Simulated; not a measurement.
# K on Ni(100): change of the work function

How does one ordered layer of K (hollow site) change the work function of Ni(100), and what dipole does each adsorbate carry?

Main program and level: unnamed code; plane-wave DFT, PBE, built-in PAW.

**1. The structure**

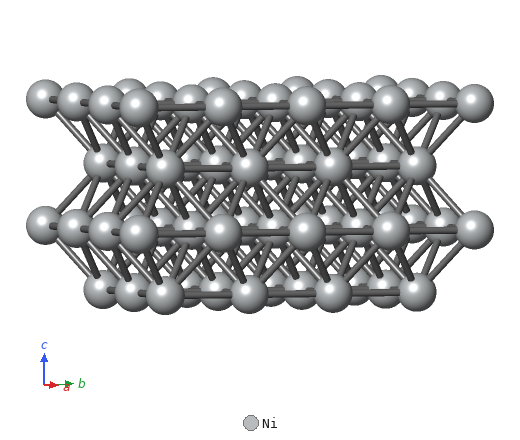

Start, viewed from the side, with the c axis up; nickel light grey. 3×4×1 cells are drawn. Some periodic images of atoms are drawn too.

The cell holds 4 atoms: 4 Ni. Cell: a = 2.489 Å, b = 2.489 Å, c = 23.280 Å, α = 90.0°, β = 90.0°, γ = 90.0°. Vacuum lies along c.

**2. The clean slab**

The bare slab comes first, as the zero from which every change is counted. The two lowest layers are held at bulk places and the upper ones relax. The dipole correction removes the false field that a one-sided slab makes across the periodic vacuum, so each face gets a flat vacuum level of its own.

Input file input.yaml:

```yaml
crystal:
  lattice:
    - [2.4890158698, 0.0, 0.0]
    - [0.0, 2.4890158698, 0.0]
    - [0.0, 0.0, 23.28]
  atoms:
    - { symbol: Ni, position: [0.5, 0.5, 0.3865979381], spin: 0.7 }
    - { symbol: Ni, position: [0.0, 0.0, 0.4621993127], spin: 0.7 }
    - { symbol: Ni, position: [0.5, 0.5, 0.5378006873], spin: 0.7 }
    - { symbol: Ni, position: [0.0, 0.0, 0.6134020619], spin: 0.7 }
magnetization:
  spin_polarized: true
kpoints:
  mp_grid: { grid: [12, 12, 1] }
hamiltonian:
  xc: pbe
scf:
  occupations: { method: fermi_dirac, width: 0.1 }
  convergence: { dr2_threshold: 1.0e-08 }
efield:
  axis: 3
  dipole_correction: true
  ramp_position: 0.97
  ramp_width: 0.06
relax:
  f_tol: 0.02
  max_steps: 60
  constraints: [{ sites: [0, 1] }]
output:
  write_potential: true
  write_density: true
  volumetric_format: npy
```

On the command line:

```console
$ dft run input.yaml --threads 4 --pin off --max-ram 12288MiB --backend cpu --events-out ev --progress --plain --runs-dir out
```

Numbers of over 12 decimals in the logs are rounded to 6 here.

The log of the run:

```text
Engine: dft, aarch64-unknown-linux-gnu
Pseudopotentials: kind: paw
Pseudopotential: Ni, paw, valence charge 18, recommended cutoff 420 eV (normal), Ni.paw
Functional definition: PBE
  parameter kappa = 0.804
  parameter beta = 0.066725
  exchange = pbe_x(kappa = kappa, mu = beta*pi^2/3)
  correlation = pbe_c(beta = beta)
Crystal: 4 atoms, lattice volume = 144.224 Å³
Basis set: ecut = 420 eV, 2797 PW (Γ), exchange–correlation on 36×36×320 points (8 copies of the dense FFT grid, shifted against one another)
Bands: 45, of which v1, the nominal top of the filled ones, is band 36 counted from 1 (35 counted from 0)
Symmetry: 8 space group operations
k-points: 28 of 144
Non-local potential: Ni, projectors of the file, l = 0: 3, l = 1: 2, l = 2: 3, l = 3: 1
PAW form: soft (Blöchl's): semilocal exchange-correlation on the pseudo side does not see the compensation charge
PAW one-centre angular grid: Ni, 590 points (default); XC on 64 Gauss nodes
Initial density: superposition of atomic densities (neutral atoms: chi_scale 0, normalization atom)
Starting moments: Σ|m| = 2.8 μB on 4 of 4 sites
Initial wavefunctions: pseudopotential atomic-orbital guess
Functional: x = pbe(κ = 0.804, μ = 0.219515), c = pbe(β = 0.066725)
SCF iter   1: F=—  HF=-23353.273584 eV  |F-HF|=—  |Δ(HF+E_count)|=         —  Δρ=2.27e-2 (↑1.48e-2 ↓2.27e-2)  dr2=3.71e0  dr2_m=2.44e-1  M=2.982 μB ∫|m|=3.119 μB  β_m=1.00  ethr=3.10e-3  p=-0.000 e·Å  D=-6.64e-14 V/Å  ΔV_dip=0.00 eV  dr2_dipole=1.59e-8  V_vac-E_F(+/−)=7.12/7.12 eV  ⟨swp⟩=12.1  Hψ=13190  notcnv=0  defer=20
Mixer restart at iter 1: flushing history
efield: sawtooth ramp at fractional position 0.9700 (set: `efield.ramp_position`, or a place that a band, a saddle search or an elastic batch's reference lends), width 0.0600; the density the first Hamiltonian is built on has a dipole p = -0.000 e·Å; the dipole correction subtracts the counter field D = -6.64e-14 V/Å, which shifts the + side's vacuum level by +0.00 eV against the − side's; the planar-averaged density in the ramp window peaks in size at 2.1e-5 e/Å³
preconditioner: auto → LDOS  [metal: Δε(μ)=0.011 eV  Ē_g=6.947 eV  σ=0.100 eV  W_gap=0.03  n_scr=18 (ndim 8)  ℏωp=19.6 eV  f_vac=0.627  D(μ)=8.52/eV (n_scr^D=84)]
spin=Collinear: LDOS preconditioning applied to the charge; magnetization (m = ρ↑ − ρ↓) channel mixes plain (no charge-response kernel on spin).
SCF iter   2: F=—  HF=-23353.965802 eV  |F-HF|=—  |Δ(HF+E_count)|=   6.92e-1  Δρ=1.21e-2 (↑1.21e-2 ↓9.33e-3)  dr2=7.32e-1  dr2_m=5.55e-3  M=2.942 μB ∫|m|=3.205 μB  β_m=0.33  ethr=3.10e-3  p=-0.000 e·Å  D=-5.03e-4 V/Å  ΔV_dip=0.01 eV  dr2_dipole=3.44e-4  V_vac-E_F(+/−)=6.25/6.24 eV  ⟨swp⟩=2.6  Hψ=4391  notcnv=0  defer=71
density mixer auto → msr1: a metal under ldos (density of states about μ 3.98 of a free-electron gas's, 18 screened modes)
SCF iter   3: F=—  HF=-23355.551918 eV  |F-HF|=—  |Δ(HF+E_count)|=    1.59e0  Δρ=4.88e-3 (↑4.88e-3 ↓4.71e-3)  dr2=1.34e-1  dr2_m=2.77e-3  M=2.939 μB ∫|m|=3.247 μB  β_m=0.46  ethr=1.02e-3  p=0.000 e·Å  D=3.79e-5 V/Å  ΔV_dip=-0.00 eV  dr2_dipole=3.40e-4  V_vac-E_F(+/−)=5.73/5.73 eV  ⟨swp⟩=3.0  Hψ=4152  notcnv=0  defer=71
SCF iter   4: F=—  HF=-23356.854318 eV  |F-HF|=—  |Δ(HF+E_count)|=         —  Δρ=5.23e-3 (↑4.55e-3 ↓5.23e-3)  dr2=8.94e-2  dr2_m=2.31e-3  M=2.908 μB ∫|m|=3.268 μB  β_m=0.46  ethr=1.86e-4  p=0.000 e·Å  D=3.25e-4 V/Å  ΔV_dip=-0.01 eV  dr2_dipole=2.72e-4  V_vac-E_F(+/−)=5.25/5.26 eV  ⟨swp⟩=3.1  Hψ=4802  notcnv=0  defer=73
SCF iter   5: F=—  HF=-23357.159715 eV  |F-HF|=—  |Δ(HF+E_count)|=   3.05e-1  Δρ=4.07e-3 (↑1.37e-3 ↓4.07e-3)  dr2=2.79e-2  dr2_m=4.11e-3  M=2.834 μB ∫|m|=3.203 μB  β_m=0.73  ethr=1.24e-4  p=0.000 e·Å  D=4.54e-4 V/Å  ΔV_dip=-0.01 eV  dr2_dipole=8.32e-6  V_vac-E_F(+/−)=5.09/5.10 eV  ⟨swp⟩=2.2  Hψ=4058  notcnv=0  defer=82
SCF iter   6: F=—  HF=-23357.242206 eV  |F-HF|=—  |Δ(HF+E_count)|=   8.25e-2  Δρ=3.24e-3 (↑1.11e-3 ↓3.24e-3)  dr2=1.63e-2  dr2_m=1.92e-3  M=2.757 μB ∫|m|=3.129 μB  β_m=0.87  ethr=3.88e-5  p=0.000 e·Å  D=5.28e-6 V/Å  ΔV_dip=-0.00 eV  dr2_dipole=5.76e-6  V_vac-E_F(+/−)=4.96/4.96 eV  ⟨swp⟩=2.1  Hψ=4145  notcnv=0  defer=90
SCF iter   7: F=—  HF=-23357.242451 eV  |F-HF|=—  |Δ(HF+E_count)|=   2.45e-4  Δρ=1.82e-3 (↑1.56e-3 ↓1.82e-3)  dr2=9.87e-3  dr2_m=8.37e-5  M=2.755 μB ∫|m|=3.127 μB  β_m=0.66  ethr=2.26e-5  p=0.000 e·Å  D=3.27e-4 V/Å  ΔV_dip=-0.01 eV  dr2_dipole=7.54e-5  V_vac-E_F(+/−)=4.88/4.89 eV  ⟨swp⟩=2.4  Hψ=4725  notcnv=0  defer=98
SCF iter   8: F=—  HF=-23357.240247 eV  |F-HF|=—  |Δ(HF+E_count)|=   2.20e-3  Δρ=2.55e-4 (↑1.49e-4 ↓2.55e-4)  dr2=1.70e-4  dr2_m=2.56e-5  M=2.755 μB ∫|m|=3.126 μB  β_m=0.74  ethr=1.37e-5  p=-0.000 e·Å  D=-1.23e-5 V/Å  ΔV_dip=0.00 eV  dr2_dipole=2.02e-6  V_vac-E_F(+/−)=4.91/4.91 eV  ⟨swp⟩=2.0  Hψ=3863  notcnv=0  defer=95
SCF iter   9: F=—  HF=-23357.240285 eV  |F-HF|=—  |Δ(HF+E_count)|=   3.76e-5  Δρ=2.28e-4 (↑1.75e-4 ↓2.28e-4)  dr2=8.95e-5  dr2_m=2.42e-5  M=2.752 μB ∫|m|=3.123 μB  β_m=0.72  ethr=2.35e-7  p=0.000 e·Å  D=1.30e-4 V/Å  ΔV_dip=-0.00 eV  dr2_dipole=5.69e-6  V_vac-E_F(+/−)=4.89/4.89 eV  ⟨swp⟩=3.1  Hψ=5271  notcnv=0  defer=95
SCF iter  10: F=—  HF=-23357.240274 eV  |F-HF|=—  |Δ(HF+E_count)|=   1.09e-5  Δρ=1.36e-4 (↑1.03e-4 ↓1.36e-4)  dr2=4.25e-5  dr2_m=4.06e-6  M=2.751 μB ∫|m|=3.123 μB  β_m=0.67  ethr=1.24e-7  p=-0.000 e·Å  D=-5.54e-5 V/Å  ΔV_dip=0.00 eV  dr2_dipole=1.87e-7  V_vac-E_F(+/−)=4.88/4.88 eV  ⟨swp⟩=2.4  Hψ=4528  notcnv=0  defer=95
SCF iter  11: F=—  HF=-23357.240265 eV  |F-HF|=—  |Δ(HF+E_count)|=   9.06e-6  Δρ=4.36e-5 (↑3.22e-5 ↓4.36e-5)  dr2=6.02e-6  dr2_m=2.16e-7  M=2.751 μB ∫|m|=3.123 μB  β_m=0.74  ethr=5.90e-8  p=-0.000 e·Å  D=-1.22e-5 V/Å  ΔV_dip=0.00 eV  dr2_dipole=2.13e-7  V_vac-E_F(+/−)=4.88/4.88 eV  ⟨swp⟩=2.1  Hψ=3389  notcnv=0  defer=95
SCF iter  12: F=—  HF=-23357.240265 eV  |F-HF|=—  |Δ(HF+E_count)|=   8.11e-7  Δρ=7.83e-6 (↑5.13e-6 ↓7.83e-6)  dr2=2.13e-7  dr2_m=3.28e-8  M=2.751 μB ∫|m|=3.123 μB  β_m=0.71  ethr=8.36e-9  p=-0.000 e·Å  D=-6.07e-7 V/Å  ΔV_dip=0.00 eV  dr2_dipole=4.93e-9  V_vac-E_F(+/−)=4.88/4.88 eV  ⟨swp⟩=2.5  Hψ=4576  notcnv=0  defer=95
SCF iter  13: F=—  HF=-23357.240266 eV  |F-HF|=—  |Δ(HF+E_count)|=   2.53e-7  Δρ=4.72e-6 (↑3.25e-6 ↓4.72e-6)  dr2=1.06e-8  dr2_m=1.72e-8  M=2.751 μB ∫|m|=3.123 μB  β_m=0.85  ethr=2.96e-10  p=-0.000 e·Å  D=-1.92e-7 V/Å  ΔV_dip=0.00 eV  dr2_dipole=6.69e-11  V_vac-E_F(+/−)=4.88/4.88 eV  ⟨swp⟩=2.6  Hψ=4081  notcnv=0  defer=95
[...]
spin=Collinear: LDOS preconditioning applied to the charge; magnetization (m = ρ↑ − ρ↓) channel mixes plain (no charge-response kernel on spin).
SCF iter   2: F=—  HF=-23357.251606 eV  |F-HF|=—  |Δ(HF+E_count)|=   2.08e-3  Δρ=4.93e-4 (↑4.93e-4 ↓4.31e-4)  dr2=2.42e-3  dr2_m=1.26e-5  M=2.753 μB ∫|m|=3.125 μB  β_m=0.33  ethr=1.74e-5  p=0.001 e·Å  D=8.92e-4 V/Å  ΔV_dip=-0.02 eV  dr2_dipole=6.01e-4  V_vac-E_F(+/−)=4.85/4.87 eV  ⟨swp⟩=2.0  Hψ=4020  notcnv=0  defer=97
density mixer auto → msr1: a metal under ldos (density of states about μ 3.61 of a free-electron gas's, 18 screened modes)
SCF iter   3: F=—  HF=-23357.251435 eV  |F-HF|=—  |Δ(HF+E_count)|=   1.70e-4  Δρ=4.88e-4 (↑4.88e-4 ↓2.49e-4)  dr2=7.45e-4  dr2_m=9.23e-5  M=2.753 μB ∫|m|=3.125 μB  β_m=0.45  ethr=3.36e-6  p=0.001 e·Å  D=1.05e-3 V/Å  ΔV_dip=-0.02 eV  dr2_dipole=1.32e-4  V_vac-E_F(+/−)=4.85/4.87 eV  ⟨swp⟩=1.7  Hψ=2899  notcnv=0  defer=97
SCF iter   4: F=—  HF=-23357.251505 eV  |F-HF|=—  |Δ(HF+E_count)|=   7.03e-5  Δρ=2.40e-4 (↑2.32e-4 ↓2.40e-4)  dr2=9.17e-5  dr2_m=6.34e-5  M=2.751 μB ∫|m|=3.123 μB  β_m=0.53  ethr=1.03e-6  p=0.000 e·Å  D=5.67e-4 V/Å  ΔV_dip=-0.01 eV  dr2_dipole=1.16e-5  V_vac-E_F(+/−)=4.86/4.88 eV  ⟨swp⟩=1.7  Hψ=3009  notcnv=0  defer=97
SCF iter   5: F=—  HF=-23357.251553 eV  |F-HF|=—  |Δ(HF+E_count)|=   4.73e-5  Δρ=1.13e-4 (↑1.13e-4 ↓1.13e-4)  dr2=1.01e-5  dr2_m=1.59e-5  M=2.750 μB ∫|m|=3.121 μB  β_m=0.77  ethr=1.27e-7  p=0.000 e·Å  D=2.75e-4 V/Å  ΔV_dip=-0.01 eV  dr2_dipole=3.83e-6  V_vac-E_F(+/−)=4.88/4.88 eV  ⟨swp⟩=2.0  Hψ=4028  notcnv=0  defer=97
SCF iter   6: F=—  HF=-23357.251569 eV  |F-HF|=—  |Δ(HF+E_count)|=   1.68e-5  Δρ=7.85e-5 (↑5.67e-5 ↓7.85e-5)  dr2=3.06e-5  dr2_m=6.48e-7  M=2.749 μB ∫|m|=3.121 μB  β_m=0.66  ethr=1.40e-8  p=0.000 e·Å  D=1.79e-5 V/Å  ΔV_dip=-0.00 eV  dr2_dipole=5.26e-6  V_vac-E_F(+/−)=4.88/4.88 eV  ⟨swp⟩=2.9  Hψ=5168  notcnv=0  defer=97
SCF iter   7: F=—  HF=-23357.251567 eV  |F-HF|=—  |Δ(HF+E_count)|=   2.72e-6  Δρ=2.43e-5 (↑2.43e-5 ↓2.06e-5)  dr2=3.46e-6  dr2_m=1.90e-7  M=2.749 μB ∫|m|=3.120 μB  β_m=0.58  ethr=1.40e-8  p=0.000 e·Å  D=3.63e-5 V/Å  ΔV_dip=-0.00 eV  dr2_dipole=8.58e-7  V_vac-E_F(+/−)=4.88/4.88 eV  ⟨swp⟩=2.1  Hψ=4407  notcnv=0  defer=97
SCF iter   8: F=—  HF=-23357.251567 eV  |F-HF|=—  |Δ(HF+E_count)|=   1.71e-7  Δρ=1.64e-5 (↑7.45e-6 ↓1.64e-5)  dr2=4.31e-7  dr2_m=7.83e-8  M=2.749 μB ∫|m|=3.120 μB  β_m=0.56  ethr=4.80e-9  p=0.000 e·Å  D=4.07e-5 V/Å  ΔV_dip=-0.00 eV  dr2_dipole=1.86e-8  V_vac-E_F(+/−)=4.88/4.88 eV  ⟨swp⟩=2.3  Hψ=3810  notcnv=0  defer=97
SCF iter   9: F=—  HF=-23357.251567 eV  |F-HF|=—  |Δ(HF+E_count)|=   2.09e-7  Δρ=6.24e-6 (↑6.24e-6 ↓6.00e-6)  dr2=8.28e-8  dr2_m=2.06e-8  M=2.748 μB ∫|m|=3.120 μB  β_m=0.54  ethr=5.99e-10  p=0.000 e·Å  D=3.78e-5 V/Å  ΔV_dip=-0.00 eV  dr2_dipole=2.72e-9  V_vac-E_F(+/−)=4.88/4.88 eV  ⟨swp⟩=2.8  Hψ=4699  notcnv=0  defer=97
SCF iter  10: F=—  HF=-23357.251567 eV  |F-HF|=—  |Δ(HF+E_count)|=   6.34e-9  Δρ=4.09e-6 (↑1.47e-6 ↓4.09e-6)  dr2=1.12e-8  dr2_m=8.04e-9  M=2.748 μB ∫|m|=3.120 μB  β_m=0.58  ethr=1.15e-10  p=0.000 e·Å  D=4.37e-5 V/Å  ΔV_dip=-0.00 eV  dr2_dipole=1.51e-10  V_vac-E_F(+/−)=4.88/4.88 eV  ⟨swp⟩=2.6  Hψ=4378  notcnv=0  defer=97
SCF iter  11: F=—  HF=-23357.251567 eV  |F-HF|=—  |Δ(HF+E_count)|=   2.99e-8  Δρ=1.39e-6 (↑1.36e-6 ↓1.39e-6)  dr2=4.68e-9  dr2_m=1.47e-9  M=2.748 μB ∫|m|=3.120 μB  β_m=0.55  ethr=1.56e-11  p=0.000 e·Å  D=4.29e-5 V/Å  ΔV_dip=-0.00 eV  dr2_dipole=9.23e-10  V_vac-E_F(+/−)=4.88/4.88 eV  ⟨swp⟩=2.4  Hψ=4299  notcnv=0  defer=97
SCF iter  12: F=-23357.251567 eV  HF=-23357.251567 eV  |F-HF|=5.46e-10  |Δ(HF+E_count)|=  4.22e-10  Δρ=7.51e-7 (↑2.52e-7 ↓7.51e-7)  dr2=3.17e-9  dr2_m=1.71e-10  M=2.748 μB ∫|m|=3.120 μB  ethr=6.50e-12  p=0.000 e·Å  D=4.46e-5 V/Å  ΔV_dip=-0.00 eV  dr2_dipole=5.60e-10  V_vac-E_F(+/−)=4.88/4.88 eV  ⟨swp⟩=6.8  Hψ=16903  notcnv=0
SCF 3 converged in 12 iterations: F = -23357.251567 eV  dr2 = 3.17e-9
  greatest PAW one-centre occupation: 1.001 electrons in one spin orbital (limit 2), on the Ni atom at site 3 (counted from 0), in its partial waves of l = 1
relax step   3: F+E_penalty+E_count = -23357.25156682 eV  Δ(F+E_penalty+E_count) = -4.782e-3 eV  max|allowed force component| = 1.641e-2 eV/Å  Δτ_max = 0.0268 Å  (12 SCF iters, accepted)
NSCF: frozen V_eff on 28 k-points
the band table was solved once a step of the walk had ended and its energy, with any forces and stress, was formed, with the checks that follow a solve (14613 applications of the Hamiltonian). They found nothing against the state; the energy, forces and stress were not computed again (output.eigenvalues in the input reference)
WARN: The output density's exchange-correlation potential varies sharply where the density is thin. Do not read a vacuum level from v_tot or v_xc, or from such a field of the output density. On a cell that repeats whose density bears no net charge and no dipole along the vacuum's axis use v_es (v_loc + v_h of the components); under efield.dipole_correction with no amplitude use v_es + v_field, which holds any externa [...]
SCF converged after 12 iterations
Magnetization: 2.7484 μB (37.3742 up, 34.6258 down)
Absolute magnetization: 3.1226 μB (∫|ρ↑−ρ↓|, with the PAW one-centre terms)
Spin contamination: 0.0390 ħ² per cell (⟨S²⟩ above its minimum at these occupations)
Per-site moments (μB) at R_I (Å): [(0.762882, 1.026719), (0.693008, 1.026719), (0.696430, 1.007501), (0.757957, 1.007501)]
Free energy (F): -23357.251567 eV
Harris-Foulkes:  -23357.251567 eV  (|F-HF|=5.46e-10)
Internal energy: -23357.011351 eV  (E = F + TS)
E sigma→0 (E₀):  -23357.131459 eV
Entropy (-TS):   -0.240216 eV (-60.054 meV/atom)
Fermi energy:    2.140071 eV
Dipole field:    D = 0.000007 V/Å  (p = 0.000006 e·Å, saw-weighted, corrected)
Work function:   Φ+ = 4.8828 eV   Φ− = 4.8830 eV
Levels:          The Fermi level and band energies are counted from a zero that moves with the ramp; work functions are not
--- Per-component energies (eV) ---
  E_band       = -2276.906321
  E_kinetic    = 1125.839521
  E_local      = -160320.726058  (includes V_loc(G=0)·N_el)
  E_nonlocal   = 2550.732742
  E_hartree    = 78456.156364
  E_xc         = -335.347096
  E_vxc        = -432.080370  (∫ρ·V_xc dr)
  E_paw        = -6525.524441  (= ΣΔE_a)
  E_vpaw       = -2112.983663  (= ΣTr[D̂ρ^β])
  E_aug_tail   = 0.002110  (compensation charges beyond the density's cutoff)
  E_efield     = 0.000000  (sawtooth field / dipole correction)
  E_vefield    = 0.000003  (∫n·V_field dr)
  E_ewald      = 61691.855507
  E_smearing   = -0.240216  (= −TS)
  E_closure    = 0.000000  (closes the sum)
  Σ components = -23357.251567   (vs F -23357.251567, Δ=0.00e0)
--- Forces (eV/Å), atoms counted from 1 ---
  atom   1  Ni    -0.00000000     0.00000000     0.33191270
  atom   2  Ni    -0.00000000     0.00000000    -0.32933477
  atom   3  Ni    -0.00000000     0.00000000    -0.01641471
  atom   4  Ni     0.00000000     0.00000000     0.01384867
  max |Σ_I F_I| component: 1.19e-5 eV/Å
--- Band table (eV; the first three rows and the last of 56) ---
  k-point 0 ↑: bands = [... 32 lower, 1.1728, 1.2119, 1.2119, 1.4613, 1.5649, 1.5845, 1.5845, 2.2601, ... 5 higher]
  k-point 1 ↑: bands = [... 32 lower, 0.9720, 1.0134, 1.3137, 1.3535, 1.3948, 1.5289, 1.6083, 2.6289, ... 5 higher]
  k-point 2 ↑: bands = [... 32 lower, 0.8601, 0.8667, 1.2735, 1.3092, 1.4367, 1.5181, 1.6057, 3.3597, ... 5 higher]
  k-point 27 ↓: bands = [... 32 lower, 2.4956, 2.5557, 2.7827, 2.8183, 5.6265, 5.6265, 8.0826, 8.0826, ... 5 higher]
--- Relaxed structure (3 steps of the walk, 3 accepted, 0 SCFs on fresh bases) ---
  F+E_penalty+E_count = -23357.25156682 eV   max|allowed force component| = 1.641e-2 eV/Å
  atoms:
    - { symbol: Ni, position: [0.5, 0.5, 0.386598] }
    - { symbol: Ni, position: [0.0, 0.0, 0.4621993127] }
    - { symbol: Ni, position: [0.5, 0.5, 0.538752] }
    - { symbol: Ni, position: [0, 0.0, 0.611496] }
```

Elapsed: 47 s, on 4 threads of Arm Neoverse V1, shared host; peak memory 0.6 GiB.

Relaxation path:

| step | energy less that of the first step (eV) | largest force component (eV/Å) |
| --- | --- | --- |
| 1 | 0.0000 | 0.3940 |
| 2 | -0.0065 | 0.2673 |
| 3 | -0.0113 | 0.0164 |

The run keeps the 8 symmetry operations that it works with, so distortions that break them were not tested.

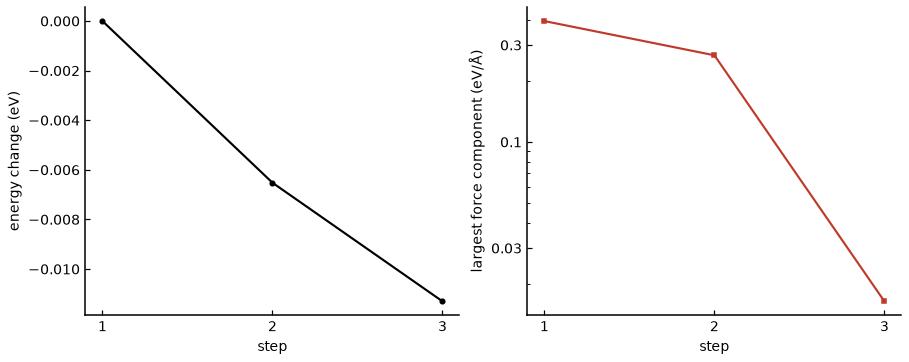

Energy and largest force along the relaxation.

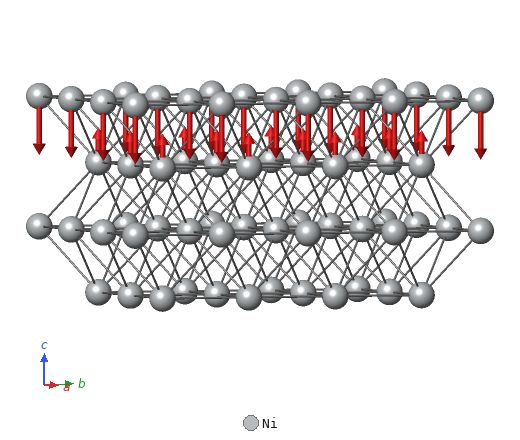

Displacements in the relaxation, exaggerated; the longest in the cell stands for 0.04 Å. 3×4×1 cells are drawn. Some periodic images of atoms are drawn too.

The atoms that moved most (Å):

```csv
atom,dx,dy,dz,length
Ni4,0.000,0.000,-0.044,0.044
Ni3,0.000,0.000,0.022,0.022
```

The relaxed structure:

```cif
data_structure
_symmetry_space_group_name_H-M 'P 1'
_symmetry_Int_Tables_number 1
_cell_length_a 2.4890
_cell_length_b 2.4890
_cell_length_c 23.2800
_cell_angle_alpha 90.000
_cell_angle_beta 90.000
_cell_angle_gamma 90.000
_cell_volume 144.22
loop_
_atom_site_label
_atom_site_type_symbol
_atom_site_fract_x
_atom_site_fract_y
_atom_site_fract_z
_atom_site_occupancy
Ni1 Ni 0.50000 0.50000 0.38660 1
Ni2 Ni 0.00000 0.00000 0.46220 1
Ni3 Ni 0.50000 0.50000 0.53875 1
Ni4 Ni 0.00000 0.00000 0.61150 1
```

Numbers from this step:

- energy at zero smearing: -23357.1315 eV
- total moment: 2.748 μB
- site moments: 0.7629, 0.6930, 0.6964, 0.7580 μB
- work function, upper face: 4.883 eV
- dipole along the normal: 5.64e-6 e·Å

Running mean over 1.76 Å of the planar mean; the ramp of the sawtooth is left out. The electron's electrostatic potential energy less the Fermi level by z:

```csv
z (Å),electron's electrostatic potential energy less the Fermi level (eV)
3,4.88
4,4.88
5,4.88
6,4.84
7,4.38
8,-1.70
9,-9.86
10,-10.3
11,-10.3
12,-10.2
13,-10.9
14,-10.5
15,-4.60
16,3.97
17,4.81
18,4.88
19,4.88
20,4.88
```

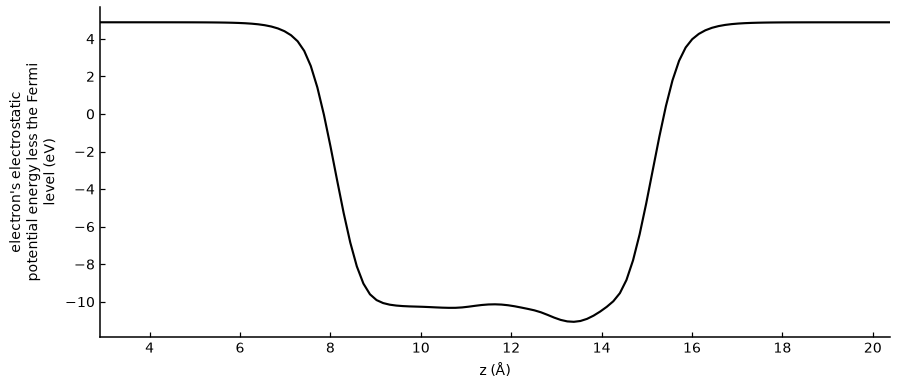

Electron's electrostatic potential energy less the Fermi level, plotted against z.

(Continued in part 2 of 5.)

[Logs are printed without paths, hosts, clocks, repeated set-up lines and the standing remarks that a program may print on its own settings, such as how far it seeks lower states.]

[Hosts, paths, dates, database ids (printed as entryN), source tags and the programs' standing remarks are cut or masked in the printed files.]

[Maps of the electrostatic potential energy from the program leave out the sawtooth potential of an applied field or a dipole correction, so their vacuum need not be flat; planar profiles and work functions include it.]
